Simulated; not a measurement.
# Barriers and T(E) in SiC/Be2C/TaC, part 4 of 5

Aim: where the metal's Fermi level sits in the semiconductor's gap in SiC/Be2C/TaC, and what the stack passes. The semiconductor is SiC zinc blende(111), undoped, with its far face capped by hydrogen, and the metal is TaC rock salt(111), with Be2C fluorite(111) between them (whole trilayers). After relaxation the nearest pair at the metal is C–Be at 2.22 Å, at a slant. The common net has a side of 3.097 Å, which strains the semiconductor by +0.0 %, the layer between by +1.1 % and the metal by -2.2 %, against typed lattice constants near PBE's. The first steps treat the bulk crystals alone.

PBE DFT, plane waves, PAW files (the session's first sound run).

So far. Step 4 (Relaxation): The largest force component on a free atom ends at 0.033 eV/Å. The work functions of the outer faces are 3.08 and 6.98 eV. Step 5 (The contact's transmission, atomic planes in the …): The semiconductor's channels close between -0.90 and +0.55 eV. In the worse lead the potential repeats within 72 meV, which the program flags as too much for a lead, so the metal lead, which has this step, is on the short side.

## (6) The contact's transmission, atomic planes in the barrier 9, gap between the electrodes 10.27 Å

Level of this step: PBE DFT, plane waves, PAW files; ballistic transmission by layer matching between semi-infinite leads.

System of this step: SiC/Be2C/TaC. The cell holds 37 atoms: 17 C, 7 Si, 6 Be, 6 Ta and 1 H. Cell: a = 3.097 Å, b = 3.097 Å, c = 56.783 Å, α = 90.0°, β = 90.0°, γ = 120.0°. Regions: left electrode, 14 atoms (7 C and 7 Si); barrier, 9 atoms (6 Be and 3 C); right electrode, 13 atoms (7 C and 6 Ta). Vacuum lies along c.

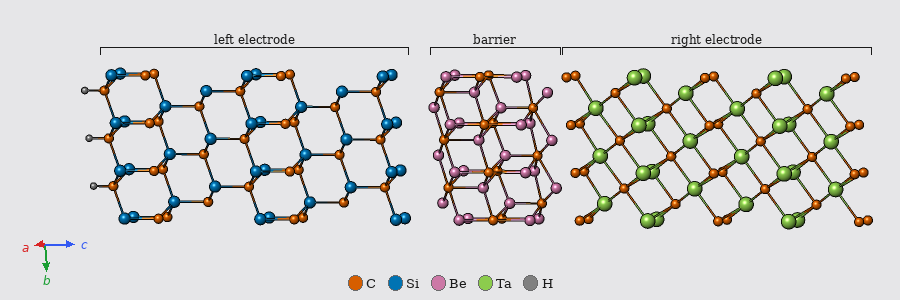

The cell of this step (carbon orange, silicon blue, beryllium pink, tantalum green, hydrogen grey). Bonds to atoms that aren't drawn are left out. 1×3×1 cells are drawn. Some periodic images of atoms are drawn too.

A thicker layer between them.

Contents of input.yaml:

```yaml
crystal:
  lattice:
    - [3.097, 0.0, 0.0]
    - [-1.5485, 2.6820806755, 0.0]
    - [0.0, 0.0, 56.7828736747]
  atoms:
    - { symbol: C, position: [0.66666667, 0.33333333, 0.1426486452] }
    - { symbol: Si, position: [0.0, 0.0, 0.1537806872] }
    - { symbol: C, position: [0.0, 0.0, 0.1871809534] }
    - { symbol: Si, position: [0.33333333, 0.66666667, 0.1983129954] }
    - { symbol: C, position: [0.33333333, 0.66666667, 0.2317132616] }
    - { symbol: Si, position: [0.66666667, 0.33333333, 0.2428453036] }
    - { symbol: C, position: [0.66666667, 0.33333333, 0.2762455698] }
    - { symbol: Si, position: [0.0, 0.0, 0.2873776118] }
    - { symbol: C, position: [0.0, 0.0, 0.320777878] }
    - { symbol: Si, position: [0.33333333, 0.66666667, 0.33190992] }
    - { symbol: C, position: [0.33333333, 0.66666667, 0.3653101862] }
    - { symbol: Si, position: [0.66666667, 0.33333333, 0.3764422282] }
    - { symbol: C, position: [0.66666667, 0.33333333, 0.409989071] }
    - { symbol: Si, position: [0.0, 0.0, 0.42093433] }
    - { symbol: Be, position: [0.33333333, 0.66666667, 0.4627390274] }
    - { symbol: C, position: [0.66666667, 0.33333333, 0.4726324392] }
    - { symbol: Be, position: [0.0, 0.0, 0.4830960078] }
    - { symbol: Be, position: [0.66666667, 0.33333333, 0.5067858149] }
    - { symbol: C, position: [0.0, 0.0, 0.5165464512] }
    - { symbol: Be, position: [0.33333333, 0.66666667, 0.528545585] }
    - { symbol: Be, position: [0.0, 0.0, 0.5528145816] }
    - { symbol: C, position: [0.33333333, 0.66666667, 0.5602061798] }
    - { symbol: Be, position: [0.66666667, 0.33333333, 0.5786472083] }
    - { symbol: C, position: [0.0, 0.0, 0.6018337246] }
    - { symbol: Ta, position: [0.33333333, 0.66666667, 0.6219648939] }
    - { symbol: C, position: [0.66666667, 0.33333333, 0.645600775] }
    - { symbol: Ta, position: [0.0, 0.0, 0.6687130368] }
    - { symbol: C, position: [0.33333333, 0.66666667, 0.6918252986] }
    - { symbol: Ta, position: [0.66666667, 0.33333333, 0.7149375604] }
    - { symbol: C, position: [0.0, 0.0, 0.7380498222] }
    - { symbol: Ta, position: [0.33333333, 0.66666667, 0.761162084] }
    - { symbol: C, position: [0.66666667, 0.33333333, 0.7842743458] }
    - { symbol: Ta, position: [0.0, 0.0, 0.8073866076] }
    - { symbol: C, position: [0.33333333, 0.66666667, 0.8304988694] }
    - { symbol: Ta, position: [0.66666667, 0.33333333, 0.8536111312] }
    - { symbol: C, position: [0.0, 0.0, 0.876723393] }
    - { symbol: H, position: [0.66666667, 0.33333333, 0.123276607] }
kpoints:
  mp_grid: { grid: [12, 12, 1] }
scf:
  occupations: { method: fermi_dirac, width: 0.1 }
  max_iter: 150
hamiltonian:
  xc: pbe
efield:
  axis: 3
  dipole_correction: true
output:
  transmission:
    kmesh: [18, 18]
    e_range: [-2.5, 2.5]
    de: 0.05
    leads: [[5, 7], [29, 31]]
  dos: { projected: true, e_range: [-6, 5], de: 0.05 }
  write_potential: true
  write_density: true
  volumetric_format: npy
```

Run with:

```bash
$ dft run input.yaml --threads 4 --pin off --max-ram 16384MiB --backend cpu --events-out ev --progress --plain --runs-dir out
```

Numbers of over 12 decimals in the logs are rounded to 6 here.

What it wrote:

```text
[...]
Crystal: 37 atoms, lattice volume = 471.661 Å³
Basis set: ecut = 420 eV, 9177 PW (Γ)
Bands: 131, of which v1, the nominal top of the filled ones, is band 94 counted from 1 (93 counted from 0)
Symmetry: 6 space group operations
[...]
k-points: 19 of 144 (time reversal used)
[...]
SCF iter   1: F=—  HF=-68887.141507 eV  |F-HF|=—  |Δ(HF+E_count)|=         —  Δρ=1.06e-2  dr2=1.18e2  ethr=1.77e-3  p=-0.241 e·Å  D=-9.26e-2 V/Å  ΔV_dip=5.26 eV  dr2_dipole=9.06e1  V_vac-E_F(+/−)=6.44/1.13 eV  ⟨swp⟩=9.0  Hψ=14439  notcnv=0  defer=154
[...]
SCF iter  15: F=-68886.146157 eV  HF=-68886.146157 eV  |F-HF|=6.98e-8  |Δ(HF+E_count)|=  2.04e-10  Δρ=2.66e-6  dr2=9.67e-8  ethr=5.35e-11  p=-0.154 e·Å  D=-5.91e-2 V/Å  ΔV_dip=3.36 eV  dr2_dipole=1.07e-9  V_vac-E_F(+/−)=6.66/3.31 eV  ⟨swp⟩=21.1  Hψ=14643  notcnv=0
[...]
SCF 1 converged in 15 iterations: F = -68886.146157 eV  dr2 = 9.67e-8
[...]
transmission: 174 of 1702 steps passed
transmission: 342 of 1702 steps passed
[...]
transmission: 1702 of 1702 steps passed
[...]
SCF converged after 15 iterations
Free energy (F): -68886.146157 eV
[...]
Internal energy: -68885.874147 eV  (E = F + TS)
E sigma→0 (E₀):  -68886.010152 eV
Entropy (-TS):   -0.272010 eV (-7.352 meV/atom)
Fermi energy:    8.760524 eV
Dipole field:    D = -0.059078 V/Å  (p = -0.153991 e·Å, saw-weighted, corrected)
Work function:   Φ+ = 6.6607 eV   Φ− = 3.3066 eV
[...]
--- Band table (eV; the first three rows and the last of 19) ---
  k-point 0: bands = [... 90 lower, 8.6738, 8.6738, 9.0206, 9.2045, 9.2045, 9.4265, 9.4265, 9.5395, ... 33 higher]
  k-point 1: bands = [... 90 lower, 8.6736, 8.8438, 9.0479, 9.3149, 9.3183, 9.4058, 9.6379, 9.7019, ... 33 higher]
  k-point 2: bands = [... 90 lower, 8.2169, 8.5904, 8.7070, 8.9261, 9.0259, 9.5189, 9.6203, 9.8020, ... 33 higher]
  k-point 18: bands = [... 90 lower, 8.0917, 8.2662, 8.7444, 9.8365, 9.8415, 9.8742, 10.1918, 10.4416, ... 33 higher]
--- Transmission ---
  basis      : 73 plane waves across, 46 finite elements along
  points     : 37, standing for a mesh of 18 x 18
[...]
channels       : 0.000000e0 a spin
[...]
slowest decay  : 0.1742 /Å at (0.5000, 0.0000)
[...]
channels       : 1.203704e0 a spin
[...]
slowest decay  : 0.3066 /Å at (0.3333, 0.3333)
  junction   : crystal 0 to crystal 1, 16.95 to 40.72 Å
    transmission   : 0.000000e0 a spin
[...]
```

Wall time 3.4 min (4 threads of Arm Neoverse V1, shared host); peak memory 2.3 GiB; 13 min of CPU time.

Numbers from this step:

```
free energy                      : -68886.1462 eV
Fermi energy                     : 8.761 eV
potential step in the lower lead : 13.2 meV
potential step in the upper lead : 71.4 meV
```

One spin. Transmission, zone mean against energy, zero at the Fermi level:

```
energy (eV)  transmission, zone mean
    -2.5000                    0.117
    -2.3500                    0.107
    -2.2500                   0.0916
    -2.0000                    0.101
    -1.8500                    0.144
    -1.7500                    0.119
    -1.7000                    0.140
    -1.5000                   0.0391
    -1.2500                   0.0184
    -1.0000                  0.00739
    -0.7500                        0
    -0.5000                        0
    -0.2500                        0
     0.0000                        0
     0.2500                        0
     0.5000                   4.4e-5
     0.7500                   3.1e-4
     1.0000                   5.2e-4
     1.2500                   7.5e-4
     1.5000                   9.3e-4
     1.7500                  0.00144
     2.0000                  0.00164
     2.2500                  0.00219
     2.5000                  0.00467
```

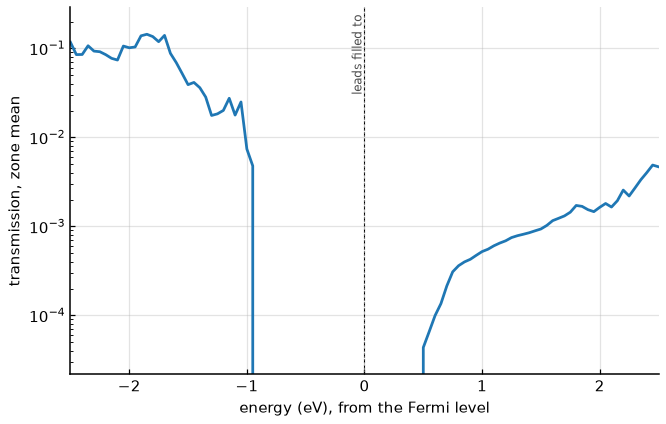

Transmission, zone mean against energy.

One spin. Open channels, zone mean against energy, zero at the Fermi level:

| energy (eV) | lower lead | upper lead |
| --- | --- | --- |
| -2.5000 | 1.56 | 0.481 |
| -2.2500 | 1.35 | 0.352 |
| -2.0000 | 1.13 | 0.333 |
| -1.7500 | 0.75 | 0.398 |
| -1.5000 | 0.509 | 0.627 |
| -1.2500 | 0.306 | 0.793 |
| -1.0000 | 0.120 | 0.861 |
| -0.7500 | 0 | 0.972 |
| -0.5000 | 0 | 1.06 |
| -0.2500 | 0 | 1.11 |
| 0.0000 | 0 | 1.20 |
| 0.2500 | 0 | 1.33 |
| 0.5000 | 0.00926 | 1.39 |
| 0.7500 | 0.0648 | 1.43 |
| 1.0000 | 0.120 | 1.65 |
| 1.2500 | 0.176 | 1.78 |
| 1.5000 | 0.213 | 1.65 |
| 1.7500 | 0.306 | 1.82 |
| 2.0000 | 0.361 | 2.10 |
| 2.2500 | 0.509 | 2.12 |
| 2.5000 | 0.602 | 2.18 |

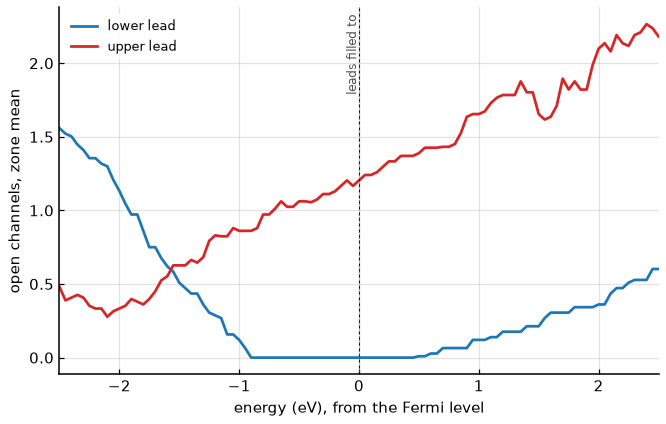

Open channels, zone mean, plotted against energy.

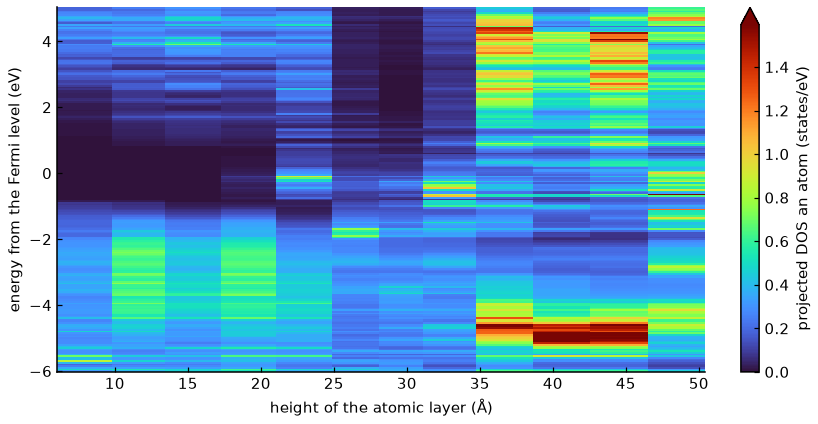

Projected DOS an atom over height of the atomic layer and energy from the Fermi level. Layers: H C Si C Si C Si C Si C Si C Si C Si Be C Be Be C Be BeC Be C Ta C Ta C Ta C Ta C Ta C Ta C; projections on atoms miss part of the total, and the computed bands can run out at the top of the range; a column is the mean of 3 neighbouring layers, the last of those left over.

The semiconductor's channels close between -0.95 and +0.50 eV. In the worse lead the potential repeats within 71 meV, which the program flags as too much for a lead, so the metal lead, which has this step, is on the short side. At one or more of this run's solves the program warned of density in the dipole ramp over its bound, where dipole, forces and levels can be off.

## (7) T(E) from the semiconductor into the metal, atomic planes in the barrier 12, gap between the electrodes 12.89 Å

System of this step: SiC/Be2C/TaC. The cell holds 40 atoms: 18 C, 7 Si, 8 Be, 6 Ta and 1 H. Its edges and angles: a = 3.097 Å, b = 3.097 Å, c = 59.397 Å, α = 90.0°, β = 90.0°, γ = 120.0°. Regions: left electrode, 14 atoms (7 C and 7 Si); barrier, 12 atoms (8 Be and 4 C); right electrode, 13 atoms (7 C and 6 Ta). Vacuum lies along c.

A thicker layer between them.

Contents of input.yaml:

```yaml
crystal:
  lattice:
    - [3.097, 0.0, 0.0]
    - [-1.5485, 2.6820806755, 0.0]
    - [0.0, 0.0, 59.3965193208]
  atoms:
    - { symbol: C, position: [0.66666667, 0.33333333, 0.1363716274] }
    - { symbol: Si, position: [0.0, 0.0, 0.1470138223] }
    - { symbol: C, position: [0.0, 0.0, 0.178944365] }
    - { symbol: Si, position: [0.33333333, 0.66666667, 0.1895865599] }
    - { symbol: C, position: [0.33333333, 0.66666667, 0.2215171026] }
    - { symbol: Si, position: [0.66666667, 0.33333333, 0.2321592975] }
    - { symbol: C, position: [0.66666667, 0.33333333, 0.2640898401] }
    - { symbol: Si, position: [0.0, 0.0, 0.274732035] }
    - { symbol: C, position: [0.0, 0.0, 0.3066625777] }
    - { symbol: Si, position: [0.33333333, 0.66666667, 0.3173047726] }
    - { symbol: C, position: [0.33333333, 0.66666667, 0.3492353153] }
    - { symbol: Si, position: [0.66666667, 0.33333333, 0.3598775102] }
    - { symbol: C, position: [0.66666667, 0.33333333, 0.3919481797] }
    - { symbol: Si, position: [0.0, 0.0, 0.4024118106] }
    - { symbol: Be, position: [0.33333333, 0.66666667, 0.4423769615] }
    - { symbol: C, position: [0.66666667, 0.33333333, 0.45183503] }
    - { symbol: Be, position: [0.0, 0.0, 0.4618381666] }
    - { symbol: Be, position: [0.66666667, 0.33333333, 0.4844855428] }
    - { symbol: C, position: [0.0, 0.0, 0.4938166785] }
    - { symbol: Be, position: [0.33333333, 0.66666667, 0.5052878102] }
    - { symbol: Be, position: [0.0, 0.0, 0.5284888898] }
    - { symbol: C, position: [0.33333333, 0.66666667, 0.5378200254] }
    - { symbol: Be, position: [0.66666667, 0.33333333, 0.5492911572] }
    - { symbol: Be, position: [0.33333333, 0.66666667, 0.5724922367] }
    - { symbol: C, position: [0.66666667, 0.33333333, 0.5795585799] }
    - { symbol: Be, position: [0.0, 0.0, 0.5971881414] }
    - { symbol: C, position: [0.33333333, 0.66666667, 0.6193543734] }
    - { symbol: Ta, position: [0.66666667, 0.33333333, 0.6385997038] }
    - { symbol: C, position: [0.0, 0.0, 0.661195527] }
    - { symbol: Ta, position: [0.33333333, 0.66666667, 0.6832907719] }
    - { symbol: C, position: [0.66666667, 0.33333333, 0.7053860169] }
    - { symbol: Ta, position: [0.0, 0.0, 0.7274812618] }
    - { symbol: C, position: [0.33333333, 0.66666667, 0.7495765067] }
    - { symbol: Ta, position: [0.66666667, 0.33333333, 0.7716717517] }
    - { symbol: C, position: [0.0, 0.0, 0.7937669966] }
    - { symbol: Ta, position: [0.33333333, 0.66666667, 0.8158622415] }
    - { symbol: C, position: [0.66666667, 0.33333333, 0.8379574865] }
    - { symbol: Ta, position: [0.0, 0.0, 0.8600527314] }
    - { symbol: C, position: [0.33333333, 0.66666667, 0.8821479763] }
    - { symbol: H, position: [0.66666667, 0.33333333, 0.1178520237] }
kpoints:
  mp_grid: { grid: [12, 12, 1] }
scf:
  occupations: { method: fermi_dirac, width: 0.1 }
  max_iter: 150
hamiltonian:
  xc: pbe
efield:
  axis: 3
  dipole_correction: true
output:
  transmission:
    kmesh: [18, 18]
    e_range: [-2.5, 2.5]
    de: 0.05
    leads: [[5, 7], [32, 34]]
  dos: { projected: true, e_range: [-6, 5], de: 0.05 }
  write_potential: true
  write_density: true
  volumetric_format: npy
```

What it wrote:

```text
[...]
Crystal: 40 atoms, lattice volume = 493.371 Å³
Basis set: ecut = 420 eV, 9583 PW (Γ)
Bands: 138, of which v1, the nominal top of the filled ones, is band 98 counted from 1 (97 counted from 0)
Symmetry: 6 space group operations
[...]
k-points: 19 of 144 (time reversal used)
[...]
points     : 37, standing for a mesh of 18 x 18
[...]
channels       : 0.000000e0 a spin
[...]
slowest decay  : 0.1702 /Å at (0.5000, 0.0000)
[...]
channels       : 1.203704e0 a spin
[...]
slowest decay  : 0.3065 /Å at (0.3333, 0.3333)
  junction   : crystal 0 to crystal 1, 16.95 to 43.34 Å
    transmission   : 0.000000e0 a spin
[...]
[key lines of the parts left out:]
SCF converged after 16 iterations
Free energy (F): -69323.225667 eV
Fermi energy:    8.763623 eV
Dipole field:    D = -0.056877 V/Å  (p = -0.155077 e·Å, saw-weighted, corrected)
Work function:   Φ+ = 6.6599 eV   Φ− = 3.2819 eV
```

Elapsed: 3.5 min, on 4 threads; peak memory 2.5 GiB; 14 min of CPU time.

One spin. Transmission, zone mean against energy, zero at the Fermi level:

```csv
energy (eV),"transmission, zone mean"
-2.5000,0.0847
-2.3000,0.119
-2.2500,0.0682
-2.0000,0.0613
-1.8500,0.0960
-1.7500,0.0682
-1.5500,0.126
-1.5000,0.120
-1.2500,0.0539
-1.0000,0.00107
-0.7500,0
-0.5000,0
-0.2500,0
0.0000,0
0.2500,0
0.5000,1.1e-5
0.7500,1.2e-4
1.0000,2.7e-4
1.2500,4.7e-4
1.5000,7.3e-4
1.7500,0.00112
2.0000,0.00174
2.2500,0.00161
2.5000,0.00147
```

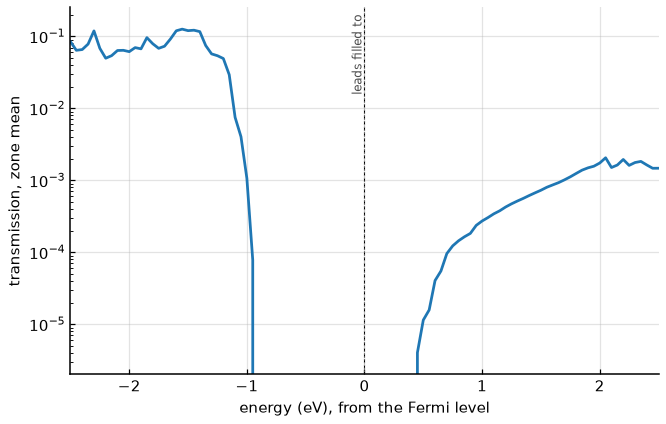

Transmission, zone mean, plotted against energy.

The semiconductor's channels close between -0.95 and +0.45 eV. In the worse lead the potential repeats within 71 meV, which the program flags as too much for a lead, so the metal lead, which has this step, is on the short side. At one or more of this run's solves the program warned of density in the dipole ramp over its bound, where dipole, forces and levels can be off.

## (8) Side by side

Times are for 4 threads of Arm Neoverse V1, shared host. The series side by side:

```csv
no.,gap between the electrodes (Å),potential step in the lower lead (meV),time,memory (GiB)
1,7.66,13,3.1 min,2.1
2,10.27,13.2,3.4 min,2.3
3,12.89,14.6,3.5 min,2.5
```

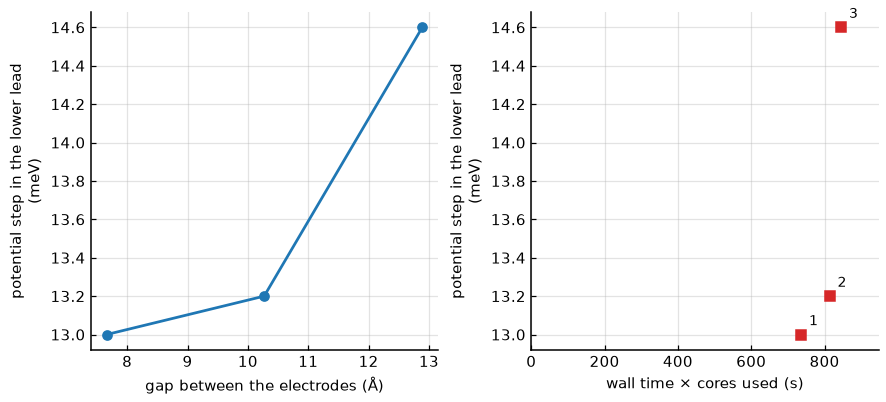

The series as plots; the last panel sets the first result against cost, with the runs numbered as in the table.

The runs together. Transmission, zone mean against energy, zero at the Fermi level:

```csv
energy (eV),7.66,10.27,12.89
-2.400,0.0633,0.0853,0.0656
-2.300,0.0641,0.0930,0.119
-2.200,0.0349,0.0849,0.0497
-2.050,0.0537,0.106,0.0640
-2.000,0.0429,0.101,0.0613
-1.850,0.0504,0.144,0.0960
-1.800,0.0452,0.135,0.0790
-1.600,0.0674,0.0690,0.120
-1.550,0.0211,0.0521,0.126
-1.400,0.0186,0.0361,0.116
-1.200,0.0243,0.0201,0.0492
-1.000,0.0113,0.00739,0.00107
-0.800,0,0,0
-0.600,0,0,0
-0.400,0,0,0
-0.200,0,0,0
0.000,0,0,0
0.200,0,0,0
0.400,0,0,0
0.600,2.2e-4,1.0e-4,4.1e-5
0.800,0.00173,3.6e-4,1.4e-4
1.000,0.00330,5.2e-4,2.7e-4
1.200,0.00561,6.9e-4,4.3e-4
1.400,0.00785,8.5e-4,6.1e-4
1.600,0.0116,0.00116,8.6e-4
1.800,0.0175,0.00172,0.00125
2.000,0.0229,0.00164,0.00174
2.050,0.0275,0.00181,0.00206
2.200,0.0290,0.00256,0.00195
2.400,0.0453,0.00401,0.00164
```

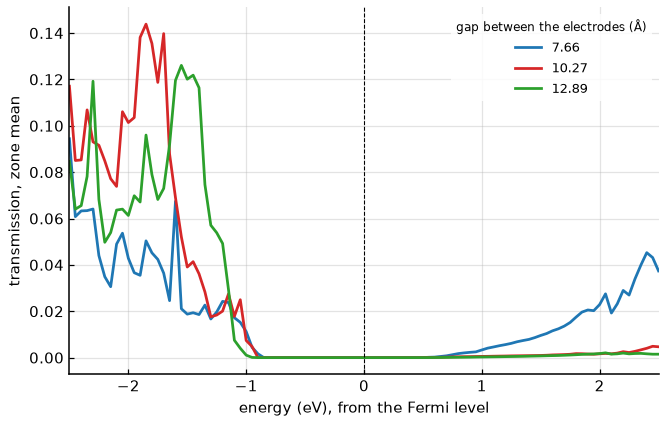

Transmission, zone mean against energy.

[end of part 4 of 5]

[Logs are printed without paths, hosts, clocks, repeated set-up lines and the standing remarks that a program may print on its own settings, such as how far it seeks lower states.]

[Hosts, paths, dates, database ids (printed as entryN), source tags and the programs' standing remarks are cut or masked in the printed files.]
